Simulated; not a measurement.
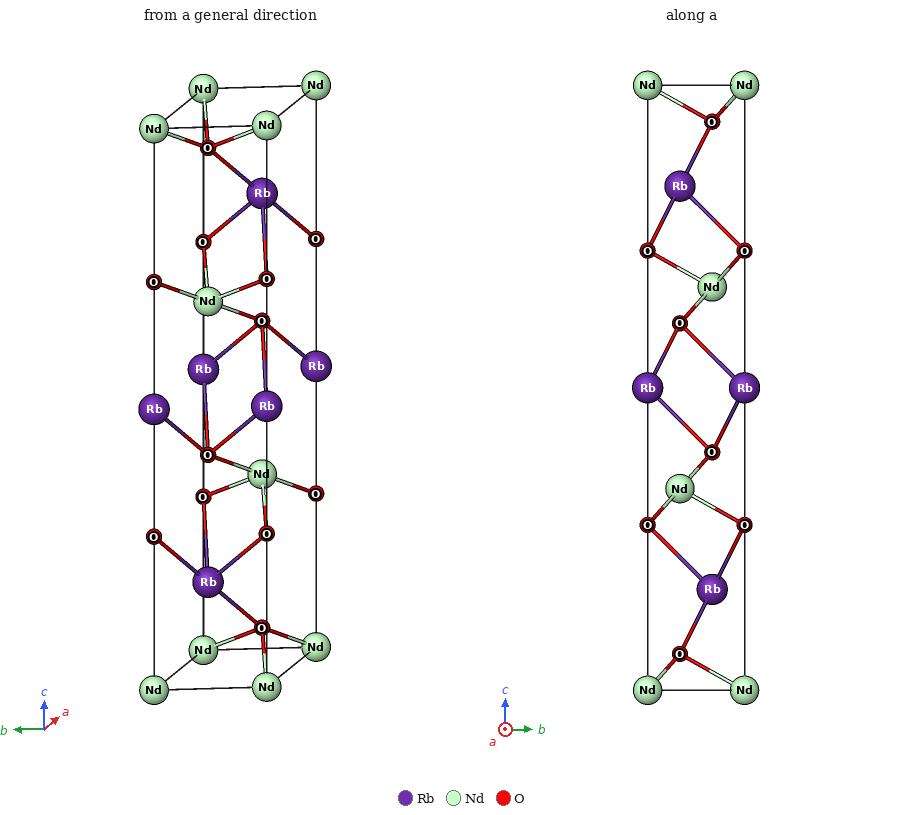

Figure: ball-and-stick view from a general direction and along the a axis. The edges of the conventional unit cell are marked.

Unit-cell dimensions: a = 3.663 Å, b = 3.663 Å, c = 19.803 Å, α = 90.00°, β = 90.00°, γ = 120.00°.

What is the chemical formula?

RbNdO2. The cell holds 3 Rb, 3 Nd, 6 O, counting shared atoms by their share.

Which of the Bravais lattices applies?

Rhombohedral (trigonal R) lattice; the crystal system is trigonal.

What space-group symmetry does the structure have?

R-3m (No. 166), with Rb on 3b, Nd on 3a and O on 6c.

Name the structure type.

Α-NaFeO₂ type.

What kind of network do the bonds form?

With all bonds counted the structure is a three-dimensional framework. Leaving out the bonds to Rb, what remains is NdO2 layers parallel to (001).

The initial geometry was a structure type known for this compound. It was relaxed at fixed volume with DFT PBE+U, scalar-relativistic, plane waves, PAW.

Time and hardware: the PBE+U fixed-volume relaxation behind this (4 atoms in its input) took 18 s of wall time on 2 threads of Arm Neoverse V2, with a peak memory of 0.68 GiB. The host was shared, and the program was a development build.
